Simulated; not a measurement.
# A ladder of methods for InF (SMILES [F][In])

InF has 2 atoms, charge 0, and is taken as a singlet. SMILES: `[F][In]`. Geometry: relaxed at PBE0-D4/def2-TZVP.

| atom | x (Å) | y (Å) | z (Å) |
| --- | --- | --- | --- |
| F | 0.0000 | 0.0000 | 0.0159 |
| In | 0.0000 | 0.0000 | 2.0096 |

Each level gives the energy change with the F1–In2 bond stretched from 1.994 to 5.064 Å (eV). The values are calculated.

| level | kind | program | value (eV) | less FCI/STO-3G | CPU time (all runs) |
| --- | --- | --- | --- | --- | --- |
| HF/STO-3G (restricted) | Hartree–Fock | unnamed code | 9.28 | +4.96 | 0.7 s |
| revPBE/STO-3G (restricted) | GGA | unnamed code | 6.63 | +2.31 | 8.3 s |
| BHLYP/STO-3G (restricted) | global hybrid | unnamed code | 8.24 | +3.92 | 3.1 s |
| wB97M-V/STO-3G (restricted) | range-separated hybrid | unnamed code | 8.64 | +4.32 | 34 s |
| B2PLYP/STO-3G (restricted) | double hybrid | unnamed code | 4.65 | +0.33 | 4.8 s |
| MP2/STO-3G (restricted) | perturbation theory | unnamed code | 3.64 | -0.68 | 1.4 s |
| BCCD(T)/STO-3G (restricted) | coupled cluster or CI | unnamed code | 4.30 | -0.02 | 1.3 s |
| FCI/STO-3G | exact in the basis | unnamed code | 4.32 | 0.00 | 2.5 s |

FCI/STO-3G is exact within its basis and frozen core, so for wave-function methods in that basis the difference is their error; functionals converge differently with the basis, so for them it is only a difference. Spin-restricted single references rise too steeply as a bond breaks, Hartree–Fock most of all. Perturbation and coupled-cluster corrections on them can overshoot downwards. All-electron rows without a relativistic Hamiltonian named are non-relativistic. The first shape isn't each level's own minimum. The values span 3.64 to 9.28 eV. All rows use very small basis sets, so even the best lies far from the true value. In the correlated wave-function rows the outer d shell of In is correlated, in sets not made for it. CPU times are rough (shared hosts): they show what a rung costs within a factor of a few.

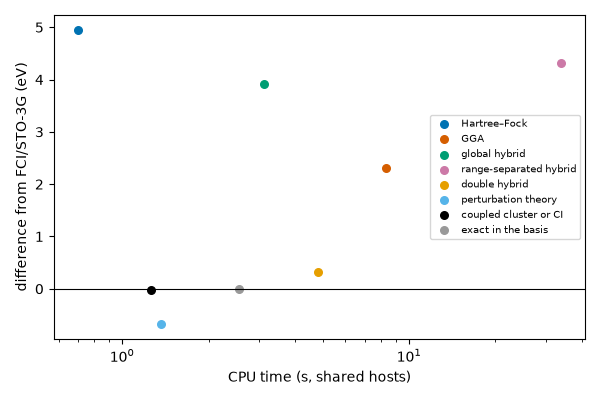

Difference from FCI/STO-3G against processor time, one point a level.

Hardware for the timed run behind this: one thread of Arm Neoverse V2. The machine was shared with other jobs. The program was a development build.
